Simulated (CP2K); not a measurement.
# Furfural: bond lengths and angles

Furfural (C₅H₄O₂), its geometry optimised with PBE in CP2K. Hydrogen atoms carry no label.

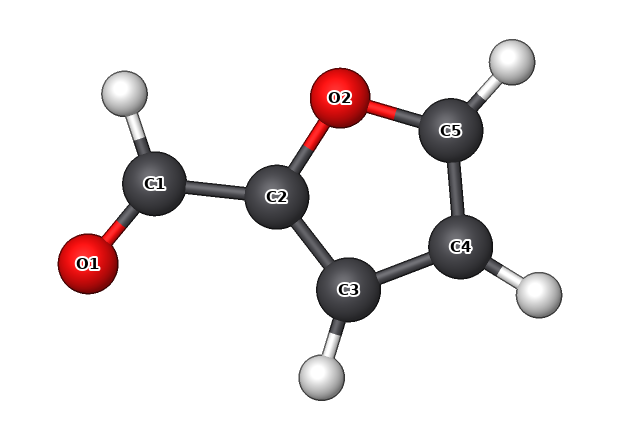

All atoms other than hydrogen lie in one plane, to within 0.01 Å. Among the bonds without hydrogen the shortest is an O–C bond with 1.231 Å, the longest a C–C bond with 1.452 Å.

```
 bond  length (Å)
O1–C1       1.231
C1–C2       1.452
C2–C3       1.379
C2–O2       1.389
C3–C4       1.420
C4–C5       1.374
C5–O2       1.361
```

| angle | degrees |
| --- | --- |
| O1–C1–C2 | 123.7 |
| C1–C2–C3 | 133.9 |
| C1–C2–O2 | 116.7 |
| C3–C2–O2 | 109.4 |
| C2–C3–C4 | 106.8 |
| C3–C4–C5 | 106.3 |
| C4–C5–O2 | 110.9 |
| C2–O2–C5 | 106.6 |

Measured cost: 2.1 min on 4 threads of Arm Neoverse V2, shared host (CP2K, relaxation, PBE, C5H4O2, 11 atoms, basis TZV2P-MOLOPT).
